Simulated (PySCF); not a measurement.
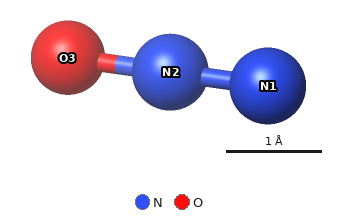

Fig. 1: The input geometry (ball-and-stick view, seen at a tilt; atoms are numbered from 1 in the order of the input). Bond lengths as drawn: N–N 1.12 Å and N–O 1.17 Å.

## Run report: N$_{2}$O, geometry relaxation

The run: geometry relaxation of N$_{2}$O, SMILES N#[N+][O-]. Method and program: B3LYP/def2-TZVP, RKS (PySCF 2.14.0).

The geometry comes from this level: PBE0-D4/def2-TZVP symmetrised. Figures and captions count atoms from 1; the log counts them from 0 in places.

Output
```
#|     Arguments passed to driver run_optimizer():      |#
customengine              <pyscf.geomopt.geometric_solver.PySCFEngine object>
maxiter                   80
----------------------------------------------------------
Custom engine selected.
Bonds will be generated from interatomic distances less than 1.20 times sum of covalent radii
9 internal coordinates being used (instead of 9 Cartesians)
Internal coordinate system (atoms numbered from 1):
Distance 1-2
Distance 2-3
LinearAngleX 1-2-3
LinearAngleY 1-2-3
Translation-X 1-3
Translation-Y 1-3
Translation-Z 1-3
Rotation-A 1-3
Rotation-B 1-3
Rotation-C 1-3
<class 'geometric.internal.Distance'> : 2
<class 'geometric.internal.LinearAngle'> : 2
<class 'geometric.internal.TranslationX'> : 1
<class 'geometric.internal.TranslationY'> : 1
<class 'geometric.internal.TranslationZ'> : 1
<class 'geometric.internal.RotationA'> : 1
<class 'geometric.internal.RotationB'> : 1
<class 'geometric.internal.RotationC'> : 1
> ===== Optimization Info: ====
> Job type: Energy minimization
> Maximum number of optimization cycles: 80
> Initial / maximum trust radius (Angstrom): 0.100 / 0.300
> Convergence Criteria:
> Will converge when all 5 criteria are reached:
>  |Delta-E| < 1.00e-06
>  RMS-Grad  < 3.00e-04
>  Max-Grad  < 4.50e-04
>  RMS-Disp  < 1.20e-03
>  Max-Disp  < 1.80e-03
> === End Optimization Info ===

Geometry optimization cycle 1
Cartesian coordinates (Angstrom)
 Atom        New coordinates             dX        dY        dZ
   N   0.000000   0.000000  -1.136938    0.000000  0.000000  0.000000
   N   0.000000   0.000000  -0.018726    0.000000  0.000000  0.000000
   O   0.000000   0.000000   1.155664    0.000000  0.000000  0.000000

WARN: Mole.unit (angstrom) is changed to Bohr

converged SCF energy = -184.743644071989
--------------- RKS_Scanner gradients ---------------
         x                y                z
0 N     0.0000000000     0.0000000000     0.0080075178
1 N     0.0000000000     0.0000000000     0.0052130577
2 O     0.0000000000    -0.0000000000    -0.0132208294
----------------------------------------------
cycle 1: E = -184.743644072  dE = -184.744  norm(grad) = 0.0163122
Step    0 : Gradient = 9.418e-03/1.322e-02 (rms/max) Energy = -184.7436440720
Hessian Eigenvalues: 5.00000e-02 5.00000e-02 5.00000e-02 ... 2.50000e-01 1.18821e+00 1.59560e+00

Geometry optimization cycle 2
Cartesian coordinates (Angstrom)
 Atom        New coordinates             dX        dY        dZ
   N  -0.000000  -0.000000  -1.140668   -0.000000 -0.000000 -0.003730
   N  -0.000000  -0.000000  -0.019801   -0.000000 -0.000000 -0.001075
   O  -0.000000   0.000000   1.160477   -0.000000  0.000000  0.004813
converged SCF energy = -184.743759024187
--------------- RKS_Scanner gradients ---------------
         x                y                z
0 N    -0.0000000000    -0.0000000000     0.0006585794
1 N     0.0000000000     0.0000000000     0.0029604272
2 O    -0.0000000000    -0.0000000000    -0.0036192763
----------------------------------------------
cycle 2: E = -184.743759024  dE = -0.000114952  norm(grad) = 0.00472197
Step    1 : Displace = 3.570e-03/4.811e-03 (rms/max) Trust = 1.000e-01 (=) Grad = 2.726e-03/3.619e-03 (rms/max) E (change) = -184.7437590242 (-1.150e-04) Quality = 1.228
Hessian Eigenvalues: 5.00000e-02 5.00000e-02 5.00000e-02 ... 2.50000e-01 8.88984e-01 1.63648e+00

Geometry optimization cycle 3
Cartesian coordinates (Angstrom)
 Atom        New coordinates             dX        dY        dZ
   N   0.000000  -0.000000  -1.141594    0.000000 -0.000000 -0.000925
   N  -0.000000  -0.000000  -0.020414    0.000000  0.000000 -0.000613
   O  -0.000000   0.000000   1.162027   -0.000000  0.000000  0.001549
converged SCF energy = -184.743767092124
--------------- RKS_Scanner gradients ---------------
         x                y                z
0 N    -0.0000000000     0.0000000000    -0.0004218848
1 N     0.0000000000     0.0000000000     0.0007241159
2 O     0.0000000000     0.0000000000    -0.0003024942
----------------------------------------------
cycle 3: E = -184.743767092  dE = -8.06794e-06  norm(grad) = 0.000890973
Step    2 : Displace = 1.100e-03/1.546e-03 (rms/max) Trust = 1.414e-01 (+) Grad = 5.144e-04/7.241e-04 (rms/max) E (change) = -184.7437670921 (-8.068e-06) Quality = 1.063
Hessian Eigenvalues: 5.00000e-02 5.00000e-02 5.00000e-02 ... 2.50000e-01 8.08120e-01 1.68322e+00

Geometry optimization cycle 4
Cartesian coordinates (Angstrom)
 Atom        New coordinates             dX        dY        dZ
   N   0.000000  -0.000000  -1.141568    0.000000 -0.000000  0.000026
   N   0.000000  -0.000000  -0.020523    0.000000 -0.000000 -0.000109
   O  -0.000000   0.000000   1.162119   -0.000000 -0.000000  0.000092
converged SCF energy = -184.743767225775
--------------- RKS_Scanner gradients ---------------
         x                y                z
0 N    -0.0000000000     0.0000000000    -0.0001291598
1 N     0.0000000000    -0.0000000000     0.0001576719
2 O     0.0000000000     0.0000000000    -0.0000287736
----------------------------------------------
cycle 4: E = -184.743767226  dE = -1.33651e-07  norm(grad) = 0.000205841
```

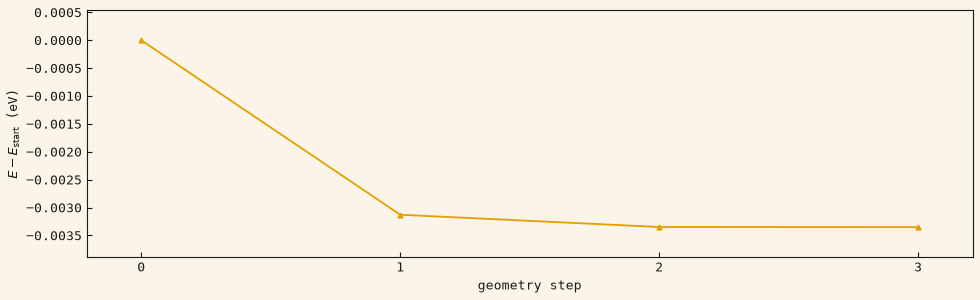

Fig. 2: Progress of the relaxation, step by step (steps are counted from 0). Over 3 geometry steps the energy falls by 0.003 eV. The largest force component goes from 0.68 to 0.0081 eV/Å. The largest move after the best rigid fit is that of O3, 0.006 Å. By element the largest moves are O 0.006 Å, N 0.005 Å. Distances before and after: N2–O3 1.174 → 1.183 Å. (Atoms are counted from 1 in the order of the input.)

```
Step    3 : Displace = 8.383e-05/1.122e-04 (rms/max) Trust = 2.000e-01 (+) Grad = 1.188e-04/1.577e-04 (rms/max) E (change) = -184.7437672258 (-1.337e-07) Quality = 1.199
Hessian Eigenvalues: 5.00000e-02 5.00000e-02 5.00000e-02 ... 2.50000e-01 8.08120e-01 1.68322e+00
Converged! =D

converged: True
N           0.00000000       -0.00000000       -1.14156780
N           0.00000000       -0.00000000       -0.02052273
O          -0.00000000        0.00000000        1.16211899
converged SCF energy = -184.743767225808
E(B3LYP) = -184.743767226
Mode                                 0                   1                   2
Irrep
Freq [cm^-1]                      620.2481            620.2481           1329.0334
Reduced mass [au]                  14.2572             14.2572             15.1164
Force const [Dyne/A]                3.2316              3.2316             15.7315
Char temp [K]                     892.3990            892.3990           1912.1831
Normal mode                   x     y     z       x     y     z       x     y     z
       0   N                 0.00 -0.11 -0.00   -0.11 -0.00  0.00   -0.00 -0.00  0.16
       1   N                -0.00  0.22 -0.00    0.22  0.00  0.00   -0.00  0.00  0.06
       2   O                 0.00 -0.09  0.00   -0.09 -0.00 -0.00    0.00 -0.00 -0.19
Mode                                 3
Irrep
Freq [cm^-1]                     2342.6513
Reduced mass [au]                  14.0895
Force const [Dyne/A]               45.5576
Char temp [K]                    3370.5536
Normal mode                   x     y     z
       0   N                -0.00  0.00  0.15
       1   N                 0.00 -0.00 -0.21
       2   O                -0.00  0.00  0.05
temperature 298.1500 [K]
pressure 101325.00 [Pa]
Rotational constants [GHz] inf 12.71564 12.71564
Symmetry number 1
Zero-point energy (ZPE) 0.01119 [Eh]   29381.367 [J/mol]
                           tot       elec      trans        rot        vib
Entropy [J/mol/K]       219.322      0.000    155.945     59.793      3.585
Cv [J/mol/K]             29.639      0.000     12.472      8.314      8.853
Cp [J/mol/K]             37.953      0.000     20.786      8.314      8.853
Internal energy [J/mol]                      3718.434   2478.956  30191.000
Internal energy [Eh]   -184.72991  -184.74377
Enthalpy [J/mol]                             6197.391   2478.956  30191.000
Enthalpy [Eh]          -184.72896
Gibbs free energy [J/mol]                  -40297.535 -15348.397  29122.279
Gibbs free energy [Eh] -184.75387
```

Trajectory as extended XYZ (Å, eV, eV/Å), 4 frames, from step=0 to step=3
```
3
Properties=species:S:1:pos:R:3:forces:R:3 step=0 energy=-5027.13066
N     0.0000    0.0000   -1.1369    0.0000   0.0000  -0.4118
N     0.0000    0.0000   -0.0187    0.0000   0.0000  -0.2681
O     0.0000    0.0000    1.1557    0.0000   0.0000   0.6798
3
Properties=species:S:1:pos:R:3:forces:R:3 step=1 energy=-5027.13378
N     0.0000    0.0000   -1.1407    0.0000   0.0000  -0.0339
N     0.0000    0.0000   -0.0198    0.0000   0.0000  -0.1522
O     0.0000    0.0000    1.1605    0.0000   0.0000   0.1861
3
Properties=species:S:1:pos:R:3:forces:R:3 step=2 energy=-5027.13400
N     0.0000    0.0000   -1.1416    0.0000   0.0000   0.0217
N     0.0000    0.0000   -0.0204    0.0000   0.0000  -0.0372
O     0.0000    0.0000    1.1620    0.0000   0.0000   0.0156
3
Properties=species:S:1:pos:R:3:forces:R:3 step=3 energy=-5027.13401
N     0.0000    0.0000   -1.1416    0.0000   0.0000   0.0066
N     0.0000    0.0000   -0.0205    0.0000   0.0000  -0.0081
O     0.0000    0.0000    1.1621    0.0000   0.0000   0.0015
```

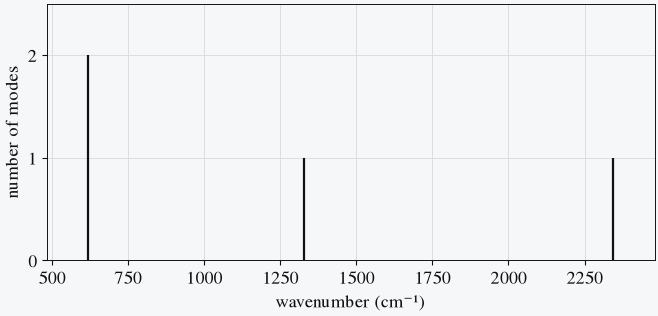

Fig. 3: Harmonic vibrational wavenumbers from the force constants; neighbouring modes closer than 8 cm⁻¹ are counted in one stick. 4 modes from 620 to 2343 cm⁻¹, none imaginary.

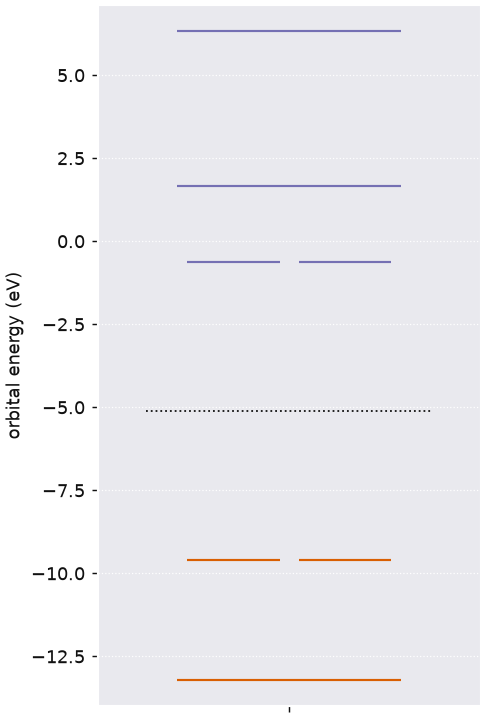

Fig. 4: Orbital energies near the frontier; the dotted line parts filled from empty levels, and levels within 0.02 eV of each other stand side by side. Highest filled −9.59 eV, lowest empty −0.63 eV, 8.96 eV apart.

This output came from the following input.

Input (job.py)
```python
# N#[N+][O-]
from pyscf import gto, dft, symm
from pyscf.hessian import thermo
from pyscf.geomopt.geometric_solver import kernel as optimise

system = gto.Mole()
system.atom = 'geometry.xyz'
system.verbose = 3
system.max_memory = 1860
system.basis = 'def2-tzvp'
system.build()

ks = dft.RKS(system)
ks.xc = 'b3lyp'
ks.grids.level = 4
ks.conv_tol = 1e-10
converged, mol_eq = optimise(ks, maxsteps=80)
print('converged:', converged)
print(mol_eq.tostring())

ks.reset(mol_eq)
system = mol_eq
ks.kernel()
energy = ks.e_tot
print('E(%s) = %.9f' % ('B3LYP', energy))
hess = ks.Hessian().kernel()
modes = thermo.harmonic_analysis(system, hess)
thermo.dump_normal_mode(system, modes)
symm.geom.TOLERANCE = 1e-3  # for the symmetry number
th = thermo.thermo(ks, modes['freq_au'], 298.15, 101325)
thermo.dump_thermo(system, th)
```

File geometry.xyz
```
3
N2O
N      0.000000     0.000000    -1.136938
N      0.000000     0.000000    -0.018726
O      0.000000     0.000000     1.155664
```

Command:
```bash
OMP_NUM_THREADS=1 python job.py
```

Key numbers

| quantity | value |
| --- | --- |
| outcome | converged |
| total energy | −184.743767 hartree |
| basis functions | 93 |
| HOMO | −9.59 eV |
| LUMO | −0.63 eV |
| zero-point energy | 0.011191 hartree |
| dipole moment | 0.05 D |
| wavenumbers, lowest and highest | 620 and 2343 cm⁻¹ |
| hardware | 1 thread of Arm Neoverse V2, 24 GiB of memory available, shared host |
| wall time | 1.8 min |
| peak memory | 1.3 GiB |
